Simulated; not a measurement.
**Run report: AlH3OF2, molecular dynamics (part 1 of 3)**

The run: molecular dynamics of AlH3OF2. Method and program: RKS PBE0/6-31G*.

It belongs to a series of runs on one base structure; here: dynamics from the highest image of the converged band. Figures and captions count atoms from 1; the log counts them from 0 in places.

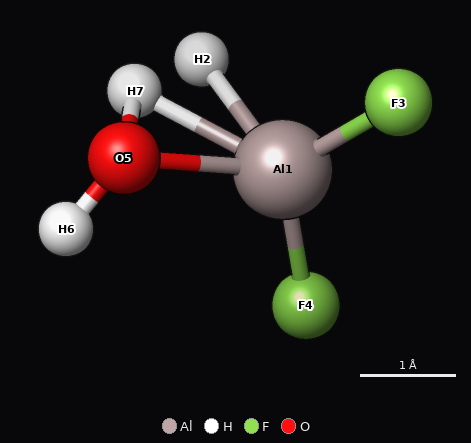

Fig. 1: The input geometry (ball-and-stick view, seen on its broad side; atoms are numbered from 1 in the order of the input). Sticks mark near contacts. Bond lengths as drawn: Al–F 1.64 to 1.65 Å, Al–H 1.76 to 1.79 Å, Al–O 1.83 Å and H–O 0.97 to 1.27 Å.

The input:
```yaml
crystal:
  periodic: [false, false, false]
  atoms:
    - { symbol: Al, position_ang: [0.056369, -0.259139, -0.067975] }
    - { symbol: H, position_ang: [0.003399, -0.06857, 1.682039] }
    - { symbol: F, position_ang: [1.436975, 0.358187, -0.711414] }
    - { symbol: F, position_ang: [-1.403303, 0.068358, -0.760392] }
    - { symbol: O, position_ang: [0.159558, -1.966014, 0.586399] }
    - { symbol: H, position_ang: [-0.605789, -2.552396, 0.485406] }
    - { symbol: H, position_ang: [0.02409, -1.105525, 1.509937] }
basis:
  gaussian: { orbitals: "6-31G*" }
hamiltonian:
  xc: pbe0
md:
  timestep: 0.5
  n_steps: 200
  ensemble: nve
  temperature: 300.0
  initial_velocities: maxwell_boltzmann
  seed: 8967
```

Launch command:
```bash
dft run input.yaml --threads 1 --pin off --max-ram 2048MiB --backend cpu --events-out ev --progress --plain --runs-dir out
```

The program's output:
```
Engine: dft, aarch64-unknown-linux-gnu
Functional definition: PBE0
  parameter a = 0.25
  parameter kappa = 0.804
  parameter beta = 0.06672455060314922
  exchange = (1 - a)*pbe_x(kappa = kappa, mu = beta*pi^2/3) + a*exact_x
  correlation = pbe_c(beta = beta)
676 factors; integrals over basis functions are off by at most 5.3e-4 eV
mean field evaluation 1: about -14113.1475 eV, gradient 6.1e1 eV
mean field evaluation 2: about -14104.6097 eV, gradient 9.5e1 eV
mean field evaluation 4: about -14119.0256 eV, gradient 3.2e0 eV
mean field evaluation 8: about -14119.0564 eV, gradient 4.7e-2 eV
mean field -14119.05641740 eV, -518.8657530992 hartree, gradient 1.3e-5 eV, S^2 0.000000; 0 other end points of the search recorded, 0 dependent functions left out
the calculation of the forces begins
reference -14119.05645405 eV, -518.8657544462 hartree; 21, 21 occupied and 49, 49 virtual orbitals, 676 factors
md step     0: t =     0.00 fs  T =   300.0 K  F+E_penalty+E_count = -14119.05641740 eV  E_kin = 0.193890 eV  conserved = -14118.86252740 eV  (24 SCF iters)
these checks for a lower state are left out or cut short: starts, cluster_reference, orbital_swaps, neighbouring_geometries, increment
676 factors; integrals over basis functions are off by at most 5.3e-4 eV
mean field evaluation 16: about -14119.0385 eV, gradient 6.4e-1 eV
mean field -14119.05409826 eV, -518.8656678726 hartree, gradient 6.0e-5 eV, S^2 0.000000; 0 other end points of the search recorded, 0 dependent functions left out
the calculation of the forces begins
reference -14119.05413489 eV, -518.8656692185 hartree; 21, 21 occupied and 49, 49 virtual orbitals, 676 factors
md step     1: t =     0.50 fs  T =   296.5 K  F+E_penalty+E_count = -14119.05409826 eV  E_kin = 0.191616 eV  conserved = -14118.86248227 eV  (24 SCF iters)
[... from here on the SCF iterations and repeated set-up lines of each step are left out, up to the last step ...]
md step     2: t =     1.00 fs  T =   287.2 K  F+E_penalty+E_count = -14119.04796270 eV  E_kin = 0.185591 eV  conserved = -14118.86237124 eV  (24 SCF iters)
md step     3: t =     1.50 fs  T =   274.6 K  F+E_penalty+E_count = -14119.03970445 eV  E_kin = 0.177457 eV  conserved = -14118.86224729 eV  (24 SCF iters)
md step     4: t =     2.00 fs  T =   261.6 K  F+E_penalty+E_count = -14119.03122057 eV  E_kin = 0.169049 eV  conserved = -14118.86217118 eV  (22 SCF iters)
md step     5: t =     2.50 fs  T =   249.9 K  F+E_penalty+E_count = -14119.02369517 eV  E_kin = 0.161523 eV  conserved = -14118.86217212 eV  (21 SCF iters)
md step     6: t =     3.00 fs  T =   239.7 K  F+E_penalty+E_count = -14119.01716018 eV  E_kin = 0.154932 eV  conserved = -14118.86222802 eV  (23 SCF iters)
md step     7: t =     3.50 fs  T =   229.8 K  F+E_penalty+E_count = -14119.01081741 eV  E_kin = 0.148533 eV  conserved = -14118.86228483 eV  (25 SCF iters)
md step     8: t =     4.00 fs  T =   219.0 K  F+E_penalty+E_count = -14119.00384381 eV  E_kin = 0.141548 eV  conserved = -14118.86229588 eV  (25 SCF iters)
md step     9: t =     4.50 fs  T =   207.1 K  F+E_penalty+E_count = -14118.99609946 eV  E_kin = 0.133851 eV  conserved = -14118.86224886 eV  (25 SCF iters)
md step    10: t =     5.00 fs  T =   195.2 K  F+E_penalty+E_count = -14118.98832695 eV  E_kin = 0.126161 eV  conserved = -14118.86216609 eV  (23 SCF iters)
md step    11: t =     5.50 fs  T =   185.3 K  F+E_penalty+E_count = -14118.98182525 eV  E_kin = 0.119740 eV  conserved = -14118.86208539 eV  (22 SCF iters)
md step    12: t =     6.00 fs  T =   179.2 K  F+E_penalty+E_count = -14118.97786194 eV  E_kin = 0.115820 eV  conserved = -14118.86204165 eV  (23 SCF iters)
md step    13: t =     6.50 fs  T =   178.0 K  F+E_penalty+E_count = -14118.97712260 eV  E_kin = 0.115069 eV  conserved = -14118.86205389 eV  (22 SCF iters)
md step    14: t =     7.00 fs  T =   181.5 K  F+E_penalty+E_count = -14118.97940399 eV  E_kin = 0.117283 eV  conserved = -14118.86212056 eV  (25 SCF iters)
md step    15: t =     7.50 fs  T =   187.9 K  F+E_penalty+E_count = -14118.98363782 eV  E_kin = 0.121418 eV  conserved = -14118.86221971 eV  (25 SCF iters)
md step    16: t =     8.00 fs  T =   194.8 K  F+E_penalty+E_count = -14118.98824470 eV  E_kin = 0.125931 eV  conserved = -14118.86231346 eV  (25 SCF iters)
md step    17: t =     8.50 fs  T =   200.2 K  F+E_penalty+E_count = -14118.99173908 eV  E_kin = 0.129381 eV  conserved = -14118.86235845 eV  (25 SCF iters)
md step    18: t =     9.00 fs  T =   202.8 K  F+E_penalty+E_count = -14118.99340839 eV  E_kin = 0.131085 eV  conserved = -14118.86232373 eV  (25 SCF iters)
md step    19: t =     9.50 fs  T =   203.6 K  F+E_penalty+E_count = -14118.99378507 eV  E_kin = 0.131575 eV  conserved = -14118.86220995 eV  (25 SCF iters)
md step    20: t =    10.00 fs  T =   205.1 K  F+E_penalty+E_count = -14118.99461791 eV  E_kin = 0.132560 eV  conserved = -14118.86205783 eV  (24 SCF iters)
md step    21: t =    10.50 fs  T =   210.9 K  F+E_penalty+E_count = -14118.99823652 eV  E_kin = 0.136305 eV  conserved = -14118.86193103 eV  (25 SCF iters)
md step    22: t =    11.00 fs  T =   223.9 K  F+E_penalty+E_count = -14119.00658381 eV  E_kin = 0.144706 eV  conserved = -14118.86187804 eV  (24 SCF iters)
md step    23: t =    11.50 fs  T =   245.4 K  F+E_penalty+E_count = -14119.02048775 eV  E_kin = 0.158586 eV  conserved = -14118.86190156 eV  (24 SCF iters)
md step    24: t =    12.00 fs  T =   274.9 K  F+E_penalty+E_count = -14119.03962303 eV  E_kin = 0.177660 eV  conserved = -14118.86196293 eV  (24 SCF iters)
md step    25: t =    12.50 fs  T =   311.1 K  F+E_penalty+E_count = -14119.06309749 eV  E_kin = 0.201078 eV  conserved = -14118.86201899 eV  (24 SCF iters)
md step    26: t =    13.00 fs  T =   352.9 K  F+E_penalty+E_count = -14119.09013080 eV  E_kin = 0.228073 eV  conserved = -14118.86205804 eV  (24 SCF iters)
md step    27: t =    13.50 fs  T =   399.5 K  F+E_penalty+E_count = -14119.12028174 eV  E_kin = 0.258173 eV  conserved = -14118.86210903 eV  (24 SCF iters)
md step    28: t =    14.00 fs  T =   450.0 K  F+E_penalty+E_count = -14119.15306734 eV  E_kin = 0.290845 eV  conserved = -14118.86222260 eV  (24 SCF iters)
md step    29: t =    14.50 fs  T =   502.6 K  F+E_penalty+E_count = -14119.18726187 eV  E_kin = 0.324830 eV  conserved = -14118.86243145 eV  (23 SCF iters)
md step    30: t =    15.00 fs  T =   553.5 K  F+E_penalty+E_count = -14119.22045525 eV  E_kin = 0.357747 eV  conserved = -14118.86270791 eV  (24 SCF iters)
md step    31: t =    15.50 fs  T =   598.1 K  F+E_penalty+E_count = -14119.24948878 eV  E_kin = 0.386548 eV  conserved = -14118.86294111 eV  (24 SCF iters)
md step    32: t =    16.00 fs  T =   633.0 K  F+E_penalty+E_count = -14119.27205089 eV  E_kin = 0.409076 eV  conserved = -14118.86297466 eV  (23 SCF iters)
md step    33: t =    16.50 fs  T =   659.2 K  F+E_penalty+E_count = -14119.28879159 eV  E_kin = 0.426055 eV  conserved = -14118.86273636 eV  (24 SCF iters)
md step    34: t =    17.00 fs  T =   683.4 K  F+E_penalty+E_count = -14119.30408082 eV  E_kin = 0.441699 eV  conserved = -14118.86238153 eV  (25 SCF iters)
md step    35: t =    17.50 fs  T =   713.7 K  F+E_penalty+E_count = -14119.32354135 eV  E_kin = 0.461296 eV  conserved = -14118.86224551 eV  (24 SCF iters)
md step    36: t =    18.00 fs  T =   753.1 K  F+E_penalty+E_count = -14119.34926557 eV  E_kin = 0.486731 eV  conserved = -14118.86253418 eV  (24 SCF iters)
md step    37: t =    18.50 fs  T =   795.2 K  F+E_penalty+E_count = -14119.37703283 eV  E_kin = 0.513949 eV  conserved = -14118.86308374 eV  (23 SCF iters)
md step    38: t =    19.00 fs  T =   828.1 K  F+E_penalty+E_count = -14119.39871814 eV  E_kin = 0.535197 eV  conserved = -14118.86352081 eV  (23 SCF iters)
md step    39: t =    19.50 fs  T =   841.9 K  F+E_penalty+E_count = -14119.40769770 eV  E_kin = 0.544092 eV  conserved = -14118.86360618 eV  (24 SCF iters)
md step    40: t =    20.00 fs  T =   834.2 K  F+E_penalty+E_count = -14119.40249039 eV  E_kin = 0.539135 eV  conserved = -14118.86335530 eV  (24 SCF iters)
md step    41: t =    20.50 fs  T =   810.5 K  F+E_penalty+E_count = -14119.38676560 eV  E_kin = 0.523851 eV  conserved = -14118.86291447 eV  (24 SCF iters)
md step    42: t =    21.00 fs  T =   781.1 K  F+E_penalty+E_count = -14119.36727068 eV  E_kin = 0.504843 eV  conserved = -14118.86242747 eV  (24 SCF iters)
md step    43: t =    21.50 fs  T =   757.5 K  F+E_penalty+E_count = -14119.35160415 eV  E_kin = 0.489604 eV  conserved = -14118.86200006 eV  (24 SCF iters)
md step    44: t =    22.00 fs  T =   750.1 K  F+E_penalty+E_count = -14119.34647532 eV  E_kin = 0.484758 eV  conserved = -14118.86171706 eV  (24 SCF iters)
md step    45: t =    22.50 fs  T =   765.4 K  F+E_penalty+E_count = -14119.35629879 eV  E_kin = 0.494647 eV  conserved = -14118.86165134 eV  (24 SCF iters)
md step    46: t =    23.00 fs  T =   804.9 K  F+E_penalty+E_count = -14119.38202571 eV  E_kin = 0.520175 eV  conserved = -14118.86185098 eV  (23 SCF iters)
md step    47: t =    23.50 fs  T =   863.6 K  F+E_penalty+E_count = -14119.42043087 eV  E_kin = 0.558121 eV  conserved = -14118.86230939 eV  (24 SCF iters)
md step    48: t =    24.00 fs  T =   930.5 K  F+E_penalty+E_count = -14119.46432143 eV  E_kin = 0.601394 eV  conserved = -14118.86292790 eV  (24 SCF iters)
md step    49: t =    24.50 fs  T =   991.4 K  F+E_penalty+E_count = -14119.50421938 eV  E_kin = 0.640730 eV  conserved = -14118.86348946 eV  (24 SCF iters)
md step    50: t =    25.00 fs  T =  1033.7 K  F+E_penalty+E_count = -14119.53180112 eV  E_kin = 0.668100 eV  conserved = -14118.86370151 eV  (24 SCF iters)
md step    51: t =    25.50 fs  T =  1053.5 K  F+E_penalty+E_count = -14119.54427411 eV  E_kin = 0.680904 eV  conserved = -14118.86337030 eV  (24 SCF iters)
md step    52: t =    26.00 fs  T =  1058.8 K  F+E_penalty+E_count = -14119.54696235 eV  E_kin = 0.684305 eV  conserved = -14118.86265698 eV  (24 SCF iters)
md step    53: t =    26.50 fs  T =  1065.2 K  F+E_penalty+E_count = -14119.55055993 eV  E_kin = 0.688453 eV  conserved = -14118.86210716 eV  (25 SCF iters)
md step    54: t =    27.00 fs  T =  1084.4 K  F+E_penalty+E_count = -14119.56307579 eV  E_kin = 0.700873 eV  conserved = -14118.86220285 eV  (25 SCF iters)
md step    55: t =    27.50 fs  T =  1114.2 K  F+E_penalty+E_count = -14119.58296967 eV  E_kin = 0.720116 eV  conserved = -14118.86285327 eV  (24 SCF iters)
md step    56: t =    28.00 fs  T =  1140.2 K  F+E_penalty+E_count = -14119.60044946 eV  E_kin = 0.736938 eV  conserved = -14118.86351140 eV  (25 SCF iters)
md step    57: t =    28.50 fs  T =  1147.5 K  F+E_penalty+E_count = -14119.60534551 eV  E_kin = 0.741603 eV  conserved = -14118.86374248 eV  (24 SCF iters)
md step    58: t =    29.00 fs  T =  1129.8 K  F+E_penalty+E_count = -14119.59370784 eV  E_kin = 0.730202 eV  conserved = -14118.86350566 eV  (24 SCF iters)
md step    59: t =    29.50 fs  T =  1092.1 K  F+E_penalty+E_count = -14119.56881422 eV  E_kin = 0.705814 eV  conserved = -14118.86300040 eV  (23 SCF iters)
md step    60: t =    30.00 fs  T =  1045.9 K  F+E_penalty+E_count = -14119.53838677 eV  E_kin = 0.675946 eV  conserved = -14118.86244051 eV  (24 SCF iters)
md step    61: t =    30.50 fs  T =  1004.6 K  F+E_penalty+E_count = -14119.51126710 eV  E_kin = 0.649296 eV  conserved = -14118.86197067 eV  (24 SCF iters)
md step    62: t =    31.00 fs  T =   979.9 K  F+E_penalty+E_count = -14119.49498312 eV  E_kin = 0.633299 eV  conserved = -14118.86168400 eV  (24 SCF iters)
md step    63: t =    31.50 fs  T =   978.6 K  F+E_penalty+E_count = -14119.49413474 eV  E_kin = 0.632489 eV  conserved = -14118.86164620 eV  (25 SCF iters)
md step    64: t =    32.00 fs  T =  1001.7 K  F+E_penalty+E_count = -14119.50930744 eV  E_kin = 0.647417 eV  conserved = -14118.86188999 eV  (24 SCF iters)
md step    65: t =    32.50 fs  T =  1043.2 K  F+E_penalty+E_count = -14119.53661778 eV  E_kin = 0.674237 eV  conserved = -14118.86238121 eV  (25 SCF iters)
md step    66: t =    33.00 fs  T =  1091.5 K  F+E_penalty+E_count = -14119.56839769 eV  E_kin = 0.705424 eV  conserved = -14118.86297386 eV  (24 SCF iters)
md step    67: t =    33.50 fs  T =  1132.9 K  F+E_penalty+E_count = -14119.59561696 eV  E_kin = 0.732215 eV  conserved = -14118.86340167 eV  (24 SCF iters)
md step    68: t =    34.00 fs  T =  1158.3 K  F+E_penalty+E_count = -14119.61199811 eV  E_kin = 0.748612 eV  conserved = -14118.86338647 eV  (24 SCF iters)
md step    69: t =    34.50 fs  T =  1168.4 K  F+E_penalty+E_count = -14119.61802963 eV  E_kin = 0.755142 eV  conserved = -14118.86288716 eV  (24 SCF iters)
md step    70: t =    35.00 fs  T =  1174.3 K  F+E_penalty+E_count = -14119.62125487 eV  E_kin = 0.758973 eV  conserved = -14118.86228188 eV  (24 SCF iters)
md step    71: t =    35.50 fs  T =  1189.0 K  F+E_penalty+E_count = -14119.63058532 eV  E_kin = 0.768463 eV  conserved = -14118.86212233 eV  (24 SCF iters)
md step    72: t =    36.00 fs  T =  1215.9 K  F+E_penalty+E_count = -14119.64843325 eV  E_kin = 0.785865 eV  conserved = -14118.86256804 eV  (23 SCF iters)
md step    73: t =    36.50 fs  T =  1245.9 K  F+E_penalty+E_count = -14119.66843917 eV  E_kin = 0.805208 eV  conserved = -14118.86323135 eV  (24 SCF iters)
md step    74: t =    37.00 fs  T =  1264.5 K  F+E_penalty+E_count = -14119.68086685 eV  E_kin = 0.817221 eV  conserved = -14118.86364618 eV  (24 SCF iters)
md step    75: t =    37.50 fs  T =  1262.1 K  F+E_penalty+E_count = -14119.67937661 eV  E_kin = 0.815713 eV  conserved = -14118.86366393 eV  (25 SCF iters)
md step    76: t =    38.00 fs  T =  1238.0 K  F+E_penalty+E_count = -14119.66353239 eV  E_kin = 0.800146 eV  conserved = -14118.86338642 eV  (25 SCF iters)
md step    77: t =    38.50 fs  T =  1198.5 K  F+E_penalty+E_count = -14119.63756138 eV  E_kin = 0.774605 eV  conserved = -14118.86295600 eV  (24 SCF iters)
md step    78: t =    39.00 fs  T =  1153.8 K  F+E_penalty+E_count = -14119.60820953 eV  E_kin = 0.745721 eV  conserved = -14118.86248810 eV  (25 SCF iters)
md step    79: t =    39.50 fs  T =  1115.2 K  F+E_penalty+E_count = -14119.58284693 eV  E_kin = 0.720754 eV  conserved = -14118.86209341 eV  (24 SCF iters)
md step    80: t =    40.00 fs  T =  1092.0 K  F+E_penalty+E_count = -14119.56764402 eV  E_kin = 0.705759 eV  conserved = -14118.86188480 eV  (23 SCF iters)
md step    81: t =    40.50 fs  T =  1089.0 K  F+E_penalty+E_count = -14119.56577663 eV  E_kin = 0.703828 eV  conserved = -14118.86194891 eV  (23 SCF iters)
md step    82: t =    41.00 fs  T =  1104.4 K  F+E_penalty+E_count = -14119.57610435 eV  E_kin = 0.713799 eV  conserved = -14118.86230524 eV  (24 SCF iters)
md step    83: t =    41.50 fs  T =  1129.6 K  F+E_penalty+E_count = -14119.59295132 eV  E_kin = 0.730081 eV  conserved = -14118.86287018 eV  (24 SCF iters)
md step    84: t =    42.00 fs  T =  1151.4 K  F+E_penalty+E_count = -14119.60756000 eV  E_kin = 0.744128 eV  conserved = -14118.86343222 eV  (25 SCF iters)
md step    85: t =    42.50 fs  T =  1157.1 K  F+E_penalty+E_count = -14119.61150127 eV  E_kin = 0.747815 eV  conserved = -14118.86368668 eV  (24 SCF iters)
md step    86: t =    43.00 fs  T =  1141.8 K  F+E_penalty+E_count = -14119.60132044 eV  E_kin = 0.737922 eV  conserved = -14118.86339848 eV  (25 SCF iters)
md step    87: t =    43.50 fs  T =  1112.7 K  F+E_penalty+E_count = -14119.58182046 eV  E_kin = 0.719157 eV  conserved = -14118.86266367 eV  (24 SCF iters)
md step    88: t =    44.00 fs  T =  1086.6 K  F+E_penalty+E_count = -14119.56426489 eV  E_kin = 0.702276 eV  conserved = -14118.86198871 eV  (24 SCF iters)
md step    89: t =    44.50 fs  T =  1078.2 K  F+E_penalty+E_count = -14119.55876948 eV  E_kin = 0.696868 eV  conserved = -14118.86190139 eV  (24 SCF iters)
md step    90: t =    45.00 fs  T =  1089.6 K  F+E_penalty+E_count = -14119.56663838 eV  E_kin = 0.704216 eV  conserved = -14118.86242263 eV  (24 SCF iters)
md step    91: t =    45.50 fs  T =  1109.2 K  F+E_penalty+E_count = -14119.57996616 eV  E_kin = 0.716868 eV  conserved = -14118.86309768 eV  (24 SCF iters)
md step    92: t =    46.00 fs  T =  1121.2 K  F+E_penalty+E_count = -14119.58815329 eV  E_kin = 0.724647 eV  conserved = -14118.86350594 eV  (25 SCF iters)
md step    93: t =    46.50 fs  T =  1115.3 K  F+E_penalty+E_count = -14119.58433945 eV  E_kin = 0.720800 eV  conserved = -14118.86353927 eV  (25 SCF iters)
md step    94: t =    47.00 fs  T =  1089.6 K  F+E_penalty+E_count = -14119.56747471 eV  E_kin = 0.704188 eV  conserved = -14118.86328661 eV  (23 SCF iters)
md step    95: t =    47.50 fs  T =  1049.6 K  F+E_penalty+E_count = -14119.54122465 eV  E_kin = 0.678351 eV  conserved = -14118.86287342 eV  (24 SCF iters)
md step    96: t =    48.00 fs  T =  1005.1 K  F+E_penalty+E_count = -14119.51199818 eV  E_kin = 0.649574 eV  conserved = -14118.86242402 eV  (24 SCF iters)
md step    97: t =    48.50 fs  T =   966.7 K  F+E_penalty+E_count = -14119.48685850 eV  E_kin = 0.624786 eV  conserved = -14118.86207226 eV  (24 SCF iters)
md step    98: t =    49.00 fs  T =   942.9 K  F+E_penalty+E_count = -14119.47133945 eV  E_kin = 0.609398 eV  conserved = -14118.86194169 eV  (24 SCF iters)
md step    99: t =    49.50 fs  T =   936.7 K  F+E_penalty+E_count = -14119.46748910 eV  E_kin = 0.605383 eV  conserved = -14118.86210608 eV  (24 SCF iters)
md step   100: t =    50.00 fs  T =   944.2 K  F+E_penalty+E_count = -14119.47277264 eV  E_kin = 0.610228 eV  conserved = -14118.86254500 eV  (24 SCF iters)
md step   101: t =    50.50 fs  T =   955.3 K  F+E_penalty+E_count = -14119.48052849 eV  E_kin = 0.617423 eV  conserved = -14118.86310568 eV  (24 SCF iters)
md step   102: t =    51.00 fs  T =   957.7 K  F+E_penalty+E_count = -14119.48248304 eV  E_kin = 0.618972 eV  conserved = -14118.86351146 eV  (24 SCF iters)
md step   103: t =    51.50 fs  T =   943.1 K  F+E_penalty+E_count = -14119.47303084 eV  E_kin = 0.609546 eV  conserved = -14118.86348499 eV  (24 SCF iters)
md step   104: t =    52.00 fs  T =   913.3 K  F+E_penalty+E_count = -14119.45323262 eV  E_kin = 0.590235 eV  conserved = -14118.86299770 eV  (24 SCF iters)
md step   105: t =    52.50 fs  T =   879.6 K  F+E_penalty+E_count = -14119.43089991 eV  E_kin = 0.568483 eV  conserved = -14118.86241718 eV  (24 SCF iters)
md step   106: t =    53.00 fs  T =   855.3 K  F+E_penalty+E_count = -14119.41502258 eV  E_kin = 0.552804 eV  conserved = -14118.86221861 eV  (25 SCF iters)
md step   107: t =    53.50 fs  T =   845.5 K  F+E_penalty+E_count = -14119.40890376 eV  E_kin = 0.546437 eV  conserved = -14118.86246701 eV  (23 SCF iters)
```

The PBE0/6-31G* dynamics run behind this (7 atoms in its input) took 7.1 min of wall time on one thread of Arm Neoverse V1, with a peak memory of 0.12 GiB. The host was shared, so the time is rough. The program was a development build.
